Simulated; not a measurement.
# MgI₂: crystal structure

MgI₂, orthorhombic, space group Pnnm (No. 58), with a = 6.667 Å, b = 7.131 Å and c = 4.210 Å. The picture shows the structure after relaxing cell and atoms with PBEsol.

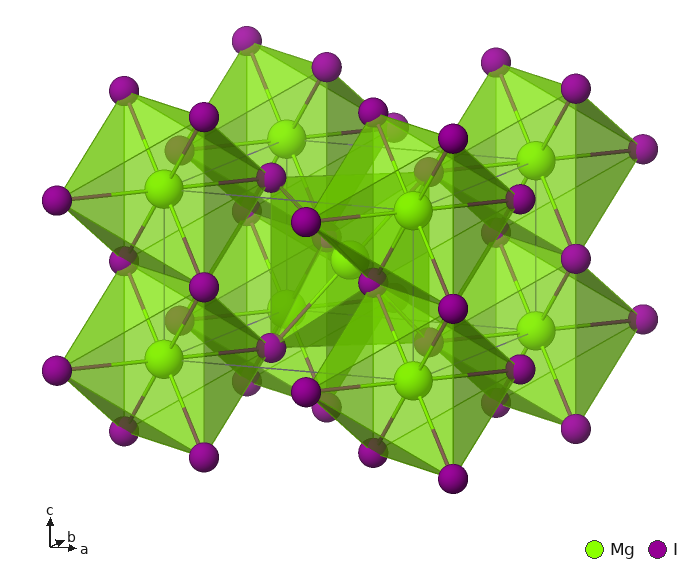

The Mg atoms sit inside the shaded polyhedra. The frame is the conventional cell. Atoms beyond the cell are drawn where they complete the neighbours of those inside.

Each Mg has six I neighbours, four at 2.87 Å and two at 3.00 Å, at the corners of an octahedron. The MgI₆ octahedra share edges and corners with one another. Each I is bound to three Mg. The bonds link all atoms into one three-dimensional net.

The conventional cell holds 2 formula units in 200.1 Å³, which makes a density of 4.61 g/cm³. The structure was constructed for the calculation and doesn't come from an experiment.

Run time: 2.2 min on 4 threads of Intel Xeon Platinum 8488C (Sapphire Rapids), shared host (cell relaxation, PBEsol, MgI2, 6 atoms, k-mesh 6×6×4, cutoff 420 eV).
